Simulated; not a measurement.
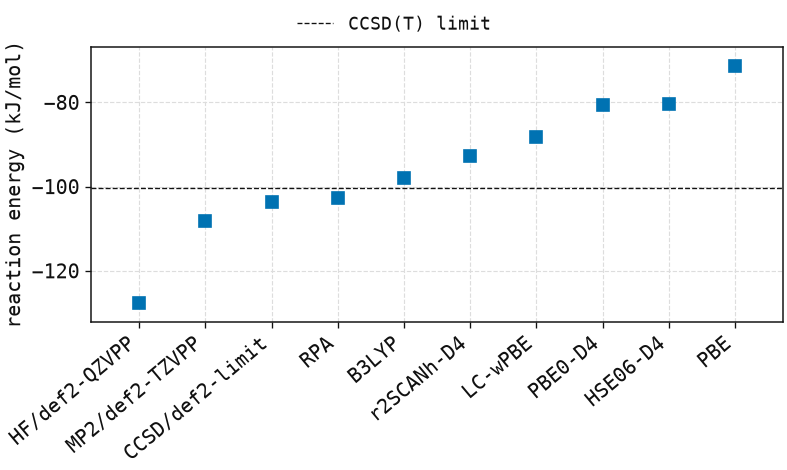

Electronic reaction energy of GeSi₂NH₉ ([SiH3][SiH2][NH][GeH3]) + SiHOBr (O[Si]Br) [singlet] → Si₂H₃OBr ([SiH3]O[Si]Br) [singlet] + GeSiNH₇ ([SiH3][NH][GeH3]) (SMILES in brackets) at several levels (functionals in def2-TZVPP unless a basis is named), isolated molecules at PBE0-D4 triple-zeta geometries, minima by their frequencies, no zero-point or thermal terms. The line is frozen-core CCSD(T) at the basis limit (MP2 extrapolated from triple and quadruple zeta, plus CCSD(T) less MP2 in a smaller set). RPA holds a correlation term that converges slowly with the basis, so part of the distance to the limit is basis error. No dispersion term is added to B3LYP, LC-wPBE and PBE. The distance of MP2/def2-TZVPP to the limit includes basis error.

**Which level comes closest to the line (CCSD(T) limit), and which misses most?**

Closest RPA (−102.8 kJ/mol), against −100.5 kJ/mol; farthest PBE (−71.4 kJ/mol).

**What do zero-point energy and temperature add?**

Zero-point change −2.5 kJ/mol; at 298.15 K and 1 bar the CCSD(T) limit plus thermal terms gives an enthalpy of reaction of −103.4 and a free energy of −103.6 kJ/mol (harmonic PBE0-D4 modes, ideal gas).

Caveats: no scalar relativity up to krypton; outer-core shells are correlated without core-valence functions, which makes the correlated values less sure; one conformer of each flexible molecule.
